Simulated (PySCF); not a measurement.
C₂H₈FGeP

Input file:

```
{"job": {"kind": "uv", "xc": "PBE0", "basis": "def2-SVPD", "nstates": 8, "ntriplets": 3}, "charge": 0, "multiplicity": 1}
C     -0.256583     1.660242    -0.391164
Ge     0.200339    -0.266821    -0.573859
P      2.229185    -0.919446     0.330915
C     -1.270368    -1.313046     0.305839
F     -1.368175    -0.874920     1.613190
H      0.526650     2.290467    -0.803755
H     -0.382800     1.909374     0.659511
H     -1.184695     1.877456    -0.910121
H      0.135218    -0.651944    -2.048440
H      1.853614    -0.473250     1.590058
H      2.832359     0.292795     0.020114
H     -1.074873    -2.386016     0.346337
H     -2.244262    -1.144405    -0.156353
```

Run with:

```sh
OMP_NUM_THREADS=1 python probes_run.py task.json out
```

Geometry: GFN2-xTB.

Theory: PySCF 2.14.0, PBE0/def2-SVPD, SCF density, gas phase.

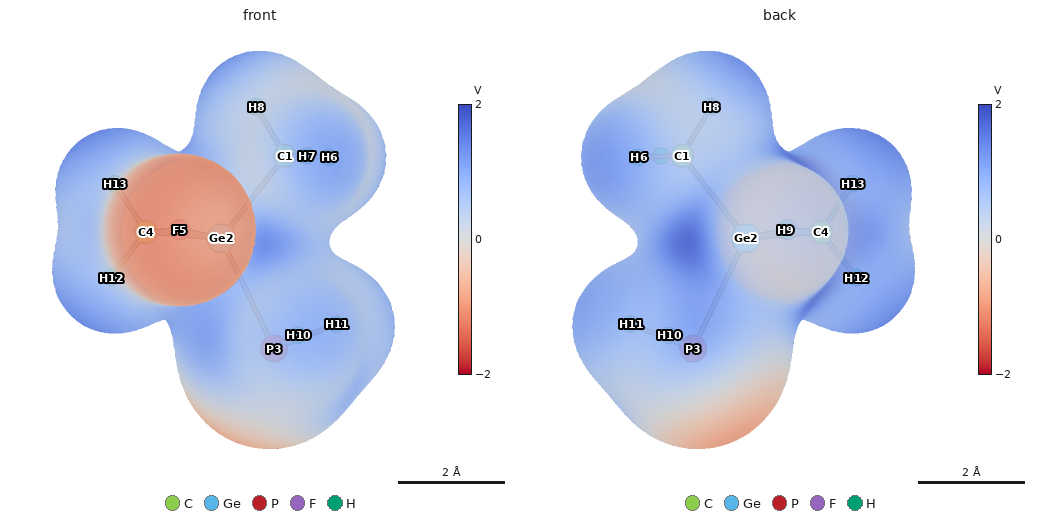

Figure 1. The electrostatic potential painted on the density surface at 0.004 e/bohr³, seen from the front and from behind; the colour scale runs from red (negative) to blue (positive).

Where is the surface potential most negative and most positive?

Answer. The most negative region (about −1.1 V, or −25 kcal/mol for a unit charge) lies over F5, the most positive (about +1.5 V, or +35 kcal/mol for a unit charge) over Ge2.

How polar is the molecule by this calculation?

Answer. Its dipole moment is 1.40 D.

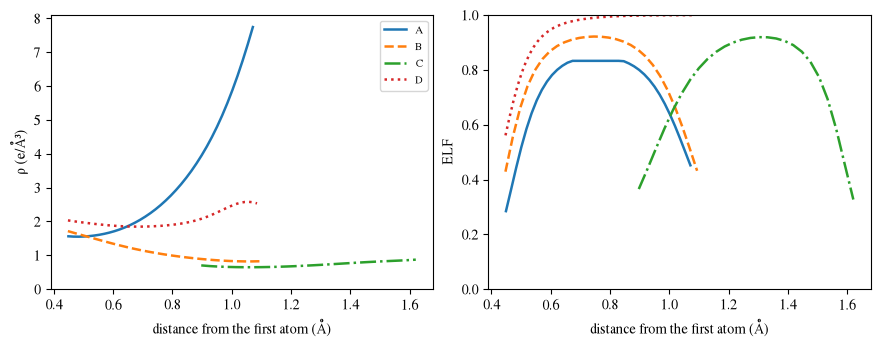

Figure 2. Electron density and ELF along straight lines between neighbouring atoms. The curves leave out the atomic cores.

Which curve belongs to which contact (C–F, C–Ge, C–H and Ge–P)? The first atom named is at distance zero.

Answer. Curve A: C–F (1.38 Å): ρ is about 2 e/Å³ halfway, with its minimum of 1.6 e/Å³ about 0.5 Å from C; the ELF peaks at about 0.85 between the atoms: a polar covalent bond. Curve B: C–Ge (1.99 Å): the density is about 0.83 e/Å³ at the midpoint; the ELF peaks at about 0.90 in the valence shell of C, 0.7 Å from its nucleus, and is about 0.75 at the midpoint. Curve C: Ge–P (2.32 Å): ρ is about 0.66 e/Å³ halfway; the ELF peaks at about 0.90 in the valence shell of P, 1.0 Å from its nucleus, and is about 0.85 at the midpoint. Curve D: C–H (1.09 Å): the density is about 1.9 e/Å³ at the midpoint; the ELF climbs to about 1 towards the hydrogen, as it does in any bond to H (a covalent bond by its length).

Timing: the TDDFT PBE0/def2-SVPD run behind this (13 atoms in its input) needed 65 s of wall time on one thread of Arm Neoverse N1, with a peak memory of 0.74 GiB. The host was shared with other jobs.
